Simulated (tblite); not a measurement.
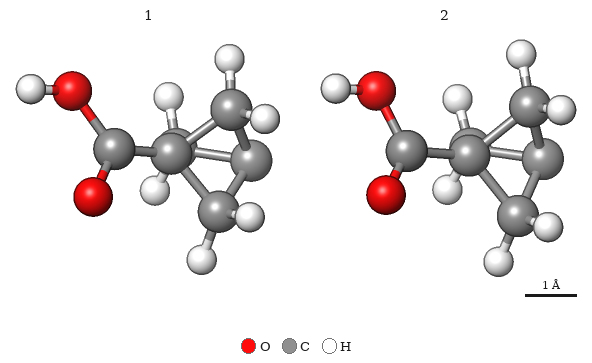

Two geometries of C$_{6}$H$_{7}$O$_{2}$ (multiplicity 2), drawn at one scale. One is the start of a relaxation, the other its converged end. Style: ball-and-stick. Shown at a tilt.

These are results of tblite, GFN2-xTB geometry optimisation, gas phase, not measurements. 

**Which of the two is the end point?**

Structure 2 is the relaxed one. The atom that moves furthest after the best rigid fit is an H atom (0.23 Å). By element the largest moves are H 0.23 Å, O 0.19 Å, C 0.11 Å. Some distances before and after: C–C 1.376 → 1.499 Å, C–O 1.288 → 1.199 Å, C–O 1.415 → 1.336 Å, C–C 1.469 → 1.542 Å. Among the angles between lasting bonds that change: O–C–C 123.2° → 111.3°, C–O–H 121.6° → 110.6°, O–C–O 112.6° → 123.6°. After 37 geometry steps the energy has fallen by 38.5 kcal/mol.

Timing: the GFN2-xTB geometry optimisation behind this (15 atoms in its input) took 0.21 s of wall time on one thread of Arm Neoverse V1, with a peak memory of 0.17 GiB. The host was shared, so the time is rough.
